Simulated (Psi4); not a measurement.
# Frequency calculation of CH$_{3}$OSi (part 1 of 3)

System: CH$_{3}$OSi, multiplicity 2, SMILES O=C[SiH2].
Method: HF/6-31G*, UHF (Psi4 1.11).

The geometry was optimised with hf/6-31G*.

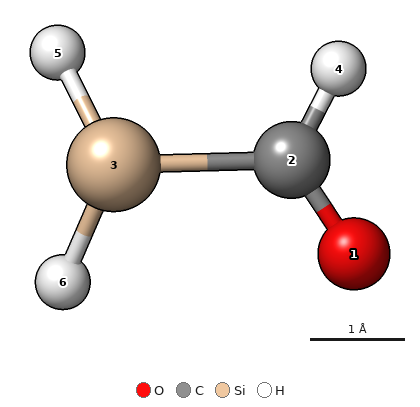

*The structure (ball-and-stick view, seen on its broad side; atoms are numbered from 1 in the order of the input).*

Bond lengths as drawn: C–H 1.10 Å, C–O 1.20 Å, C–Si 1.90 Å and H–Si 1.47 to 1.48 Å.

Key numbers:

| quantity | value |
| --- | --- |
| outcome | converged |
| total energy | −403.322645 hartree |
| basis functions | 55 |
| ⟨S²⟩ | 0.841 |
| zero-point energy | 0.035294 hartree |
| dipole moment | 2.50 D |
| wavenumbers, lowest and highest | 205 and 3113 cm⁻¹ |
| hardware | 1 thread of Intel Xeon (Granite Rapids), 12 GiB of memory available, shared host |
| wall time | 12 s |
| peak memory | 0.29 GiB |

Notes:

⟨S²⟩ is 0.84 against 0.75 for a pure state: the solution is spin-contaminated.

Input file (input.dat):
```
memory 1.6 GB

molecule molecule1 {
  0 2
  O
  C 1 R2
  Si 2 R3 1 A3
  H 2 R4 1 A4 3 D4
  H 3 R5 2 A5 4 D5
  H 3 R6 5 A6 2 D6

  R2 = 1.204155
  R3 = 1.904209
  A3 = 122.02036
  R4 = 1.096841
  A4 = 119.17873
  D4 = 177.81222
  R5 = 1.475317
  A5 = 111.24461
  D5 = 28.95012
  R6 = 1.470684
  A6 = 112.79799
  D6 = -126.68634
  symmetry c1
}

set basis 6-31G*
set reference uhf
set t 400.0
set rotational_symmetry_number 1

freq("scf")
```

Launch command:
```bash
psi4 -i input.dat -o output.dat -n 1
```

The program's output:
```
Psi4 1.11 release

gradient() will perform analytic gradient computation.

   => Loading Basis Set <=

    Name: 6-31G*
    Role: ORBITAL
    Keyword: BASIS

         ---------------------------------------------------------
                                   SCF
                              UHF Reference
                        1 Threads,   1525 MiB Core
         ---------------------------------------------------------

  ==> Geometry <==

    Molecular point group: c1
    Full point group: C1

    Geometry (in Angstrom), charge = 0, multiplicity = 2:

       Center              X                  Y                   Z               Mass
    ------------   -----------------  -----------------  -----------------  -----------------
         O            0.020193286808     0.820118930512    -1.409947668157    15.994914619570
         C            0.020193286808     0.820118930512    -0.205792668157    12.000000000000
         SI           0.020193286808    -0.794383210122     0.803858139582    27.976926534650
         H            0.056751477582     1.777076183200     0.328956333242     1.007825032230
         H           -0.599169180790    -0.596697727561     2.128196024793     1.007825032230
         H           -0.579062122591    -1.909432313338     0.055212776555     1.007825032230

  Running in c1 symmetry.

  Rotational constants: A =      1.61078  B =      0.18796  C =      0.17059 [cm^-1]
  Rotational constants: A =  48290.01874  B =   5634.90644  C =   5114.14862 [MHz]
  Nuclear repulsion =   89.220959551124693

  Charge       = 0
  Multiplicity = 2
  Electrons    = 31
  Nalpha       = 16
  Nbeta        = 15

  ==> Algorithm <==

  SCF Algorithm Type is DF.
  DIIS enabled.
  MOM disabled.
  Fractional occupation disabled.
  Guess Type is SAD.
  Energy threshold   = 1.00e-08
  Density threshold  = 1.00e-08
  Integral threshold = 1.00e-12

  ==> Primary Basis <==

  Basis Set: 6-31G*
    Blend: 6-31G*
    Number of shells: 26
    Number of basis functions: 55
    Number of Cartesian functions: 55
    Spherical Harmonics?: false
    Max angular momentum: 2

   => Loading Basis Set <=

    Name: (6-31G* AUX)
    Role: JKFIT
    Keyword: DF_BASIS_SCF

  ==> Integral Setup <==

  DFHelper Memory: AOs need 0.010 GiB; user supplied 1.118 GiB.
  SCF_SUBTYPE=INCORE selected. In-core MEM_DF algorithm will be used.
  Using in-core AOs.

  ==> MemDFJK: Density-Fitted J/K Matrices <==

    J tasked:                   Yes
    K tasked:                   Yes
    wK tasked:                   No
    Memory [MiB]:              1144
    Algorithm:                 Core
    Schwarz Cutoff:           1E-12
    Mask sparsity (%):       0.3967
    Fitting Condition:        1E-10

   => Auxiliary Basis Set <=

  Basis Set: (6-31G* AUX)
    Blend: CC-PVDZ-JKFIT
    Number of shells: 111
    Number of basis functions: 367
    Number of Cartesian functions: 367
    Spherical Harmonics?: false
    Max angular momentum: 3

  Minimum eigenvalue in the overlap matrix is 7.0408961647E-03.
  Reciprocal condition number of the overlap matrix is 1.1730546260E-03.
    Using symmetric orthogonalization.

  ==> Pre-Iterations <==

  SCF Guess: Superposition of Atomic Densities via on-the-fly atomic UHF (no occupation information).

   -------------------------
    Irrep   Nso     Nmo
   -------------------------
     A         55      55
   -------------------------
    Total      55      55
   -------------------------

  ==> Iterations <==

                           Total Energy        Delta E     RMS |[F,P]|

   @DF-UHF iter SAD:  -402.40150698787875   -4.02402e+02   0.00000e+00
   @DF-UHF iter   1:  -403.19950943109615   -7.98002e-01   7.52947e-03 ADIIS/DIIS
   @DF-UHF iter   2:  -403.26053069768869   -6.10213e-02   6.49175e-03 ADIIS/DIIS
   @DF-UHF iter   3:  -403.31170084731639   -5.11701e-02   1.05248e-03 ADIIS/DIIS
   @DF-UHF iter   4:  -403.31900459724835   -7.30375e-03   5.38608e-04 ADIIS/DIIS
   @DF-UHF iter   5:  -403.32101728845316   -2.01269e-03   2.77956e-04 ADIIS/DIIS
   @DF-UHF iter   6:  -403.32183325714988   -8.15969e-04   1.30154e-04 ADIIS/DIIS
   @DF-UHF iter   7:  -403.32198433378562   -1.51077e-04   9.67309e-05 DIIS
   @DF-UHF iter   8:  -403.32211589583852   -1.31562e-04   8.60485e-05 DIIS
   @DF-UHF iter   9:  -403.32231798972037   -2.02094e-04   7.16398e-05 DIIS
   @DF-UHF iter  10:  -403.32261203606714   -2.94046e-04   3.43513e-05 DIIS
   @DF-UHF iter  11:  -403.32263718714967   -2.51511e-05   1.54102e-05 DIIS
   @DF-UHF iter  12:  -403.32264259602420   -5.40887e-06   8.52178e-06 DIIS
   @DF-UHF iter  13:  -403.32264379765519   -1.20163e-06   5.24983e-06 DIIS
   @DF-UHF iter  14:  -403.32264428796930   -4.90314e-07   3.52461e-06 DIIS
   @DF-UHF iter  15:  -403.32264460523623   -3.17267e-07   1.66793e-06 DIIS
   @DF-UHF iter  16:  -403.32264467517643   -6.99402e-08   7.75638e-07 DIIS
   @DF-UHF iter  17:  -403.32264468661748   -1.14410e-08   3.14891e-07 DIIS
   @DF-UHF iter  18:  -403.32264468800361   -1.38613e-09   1.26328e-07 DIIS
   @DF-UHF iter  19:  -403.32264468815470   -1.51090e-10   5.10732e-08 DIIS
   @DF-UHF iter  20:  -403.32264468817641   -2.17142e-11   2.16504e-08 DIIS
   @DF-UHF iter  21:  -403.32264468818067   -4.26326e-12   8.33239e-09 DIIS
  Energy and wave function converged.

  ==> Post-Iterations <==

   @Spin Contamination Metric:   9.123237960E-02
   @S^2 Expected:                7.500000000E-01
   @S^2 Observed:                8.412323796E-01
   @S   Expected:                5.000000000E-01
   @S   Observed:                5.000000000E-01

    Orbital Energies [Eh]
    ---------------------

    Alpha Occupied:

       1A    -68.785995     2A    -20.593339     3A    -11.320396
       4A     -6.148627     5A     -4.261009     6A     -4.251229
       7A     -4.251109     8A     -1.422403     9A     -0.856556
      10A     -0.733040    11A     -0.664987    12A     -0.596396
      13A     -0.577433    14A     -0.507186    15A     -0.410467
      16A     -0.342756

    Alpha Virtual:

      17A      0.114512    18A      0.147767    19A      0.170345
      20A      0.233622    21A      0.279086    22A      0.285357
      23A      0.365617    24A      0.371751    25A      0.440520
      26A      0.494935    27A      0.744411    28A      0.753317
      29A      0.840286    30A      0.845337    31A      0.863774
      32A      0.948679    33A      0.997521    34A      1.057964
      35A      1.085585    36A      1.130619    37A      1.151592
      38A      1.246316    39A      1.305173    40A      1.360759
      41A      1.433480    42A      1.698720    43A      1.806365
      44A      1.855683    45A      1.999430    46A      2.167767
      47A      2.268421    48A      2.484937    49A      2.668041
      50A      2.891682    51A      2.990377    52A      3.248072
      53A      3.325199    54A      4.160890    55A      4.525884

    Beta Occupied:

       1A    -68.780045     2A    -20.579060     3A    -11.327294
       4A     -6.139796     5A     -4.247012     6A     -4.246641
       7A     -4.238599     8A     -1.390122     9A     -0.853029
      10A     -0.706286    11A     -0.651354    12A     -0.585482
      13A     -0.505208    14A     -0.500534    15A     -0.395599

    Beta Virtual:

      16A      0.027698    17A      0.152091    18A      0.164936
      19A      0.194695    20A      0.246564    21A      0.289096
      22A      0.302534    23A      0.373088    24A      0.427254
      25A      0.460004    26A      0.512125    27A      0.741345
      28A      0.766475    29A      0.871000    30A      0.879452
      31A      0.884041    32A      0.952665    33A      1.010926
      34A      1.062271    35A      1.082879    36A      1.128580
      37A      1.156171    38A      1.302795    39A      1.312015
      40A      1.367914    41A      1.439997    42A      1.705342
      43A      1.804056    44A      1.855653    45A      2.018788
      46A      2.169131    47A      2.279191    48A      2.472718
      49A      2.670674    50A      2.898542    51A      2.990865
      52A      3.258714    53A      3.333703    54A      4.173135
      55A      4.518325

    Final Occupation by Irrep:
              A
    DOCC [    15 ]
    SOCC [     1 ]
    NA   [    16 ]
    NB   [    15 ]

  @DF-UHF Final Energy:  -403.32264468818067

   => Energetics <=

    Nuclear Repulsion Energy =             89.2209595511246931
    One-Electron Energy =                -734.2182192563741410
    Two-Electron Energy =                 241.6746150170687883
    Total Energy =                       -403.3226446881806737

  UHF NO Occupations:
  HONO-2 :   14  A 1.9983295
  HONO-1 :   15  A 1.9563995
  HONO-0 :   16  A 1.0000000
  LUNO+0 :   17  A 0.0436005
  LUNO+1 :   18  A 0.0016705
  LUNO+2 :   19  A 0.0005037
  LUNO+3 :   20  A 0.0002949

Computation Completed

Properties will be evaluated at   0.000000,   0.000000,   0.000000 [a0]

Properties computed using the SCF density matrix

 Multipole Moments:

 ------------------------------------------------------------------------------------
     Multipole            Electronic (a.u.)      Nuclear  (a.u.)        Total (a.u.)
 ------------------------------------------------------------------------------------

 L = 1.  Multiply by 2.5417464519 to convert [e a0] to [Debye]
 Dipole X            :          1.0907007           -1.0508158            0.0398849
 Dipole Y            :          0.5784303           -0.6968436           -0.1184133
 Dipole Z            :         -1.3892756            2.3660160            0.9767404
 Magnitude           :                                                    0.9847001

 ------------------------------------------------------------------------------------

	total time  =          0 seconds =       0.00 minutes

         ------------------------------------------------------------
                                   SCF GRAD
         ------------------------------------------------------------

  ==> Geometry <==

    Molecular point group: c1
    Full point group: C1

    Geometry (in Angstrom), charge = 0, multiplicity = 2:

       Center              X                  Y                   Z               Mass
    ------------   -----------------  -----------------  -----------------  -----------------
         O            0.020193286808     0.820118930512    -1.409947668157    15.994914619570
         C            0.020193286808     0.820118930512    -0.205792668157    12.000000000000
         SI           0.020193286808    -0.794383210122     0.803858139582    27.976926534650
         H            0.056751477582     1.777076183200     0.328956333242     1.007825032230
         H           -0.599169180790    -0.596697727561     2.128196024793     1.007825032230
         H           -0.579062122591    -1.909432313338     0.055212776555     1.007825032230

  Nuclear repulsion =   89.220959551124679

  ==> Basis Set <==

  Basis Set: 6-31G*
    Blend: 6-31G*
    Number of shells: 26
    Number of basis functions: 55
    Number of Cartesian functions: 55
    Spherical Harmonics?: false
    Max angular momentum: 2

  ==> DFJKGrad: Density-Fitted SCF Gradients <==

    Gradient:                    1
    J tasked:                  Yes
    K tasked:                  Yes
    wK tasked:                  No
    Integrals threads:           1
    Memory [MiB]:             1144
    Schwarz Cutoff:          1E-12
    Fitting Condition:       1E-10

   => Auxiliary Basis Set <=

  Basis Set: (6-31G* AUX)
    Blend: CC-PVDZ-JKFIT
    Number of shells: 111
    Number of basis functions: 367
    Number of Cartesian functions: 367
    Spherical Harmonics?: false
    Max angular momentum: 3

  -Total Gradient:
     Atom            X                  Y                   Z
    ------   -----------------  -----------------  -----------------
       1       -0.000002720286    -0.000086129406     0.000238576020
       2        0.000003446815     0.000003833024    -0.000011682020
       3        0.000049768691     0.000106895064    -0.000141072310
       4       -0.000004047665    -0.000003894481    -0.000092431452
       5       -0.000022619496    -0.000030199384     0.000015450932
       6       -0.000023828061     0.000009495181    -0.000008841169

	total time  =          0 seconds =       0.00 minutes

  Based on options and gradient (rms=7.79E-05), recommend projecting translations and projecting rotations.
hessian() will perform analytic frequency computation.

   => Loading Basis Set <=

    Name: 6-31G*
    Role: ORBITAL
    Keyword: BASIS

         ---------------------------------------------------------
                                   SCF
                              UHF Reference
                        1 Threads,   1525 MiB Core
         ---------------------------------------------------------

  ==> Geometry <==

    Molecular point group: c1
    Full point group: C1

    Geometry (in Angstrom), charge = 0, multiplicity = 2:

       Center              X                  Y                   Z               Mass
    ------------   -----------------  -----------------  -----------------  -----------------
         O            0.020193286808     0.820118930512    -1.409947668157    15.994914619570
         C            0.020193286808     0.820118930512    -0.205792668157    12.000000000000
         SI           0.020193286808    -0.794383210122     0.803858139582    27.976926534650
         H            0.056751477582     1.777076183200     0.328956333242     1.007825032230
         H           -0.599169180790    -0.596697727561     2.128196024793     1.007825032230
         H           -0.579062122591    -1.909432313338     0.055212776555     1.007825032230

  Running in c1 symmetry.

  Rotational constants: A =      1.61078  B =      0.18796  C =      0.17059 [cm^-1]
  Rotational constants: A =  48290.01874  B =   5634.90644  C =   5114.14862 [MHz]
  Nuclear repulsion =   89.220959551124693

  Charge       = 0
  Multiplicity = 2
  Electrons    = 31
  Nalpha       = 16
  Nbeta        = 15

  ==> Algorithm <==
```
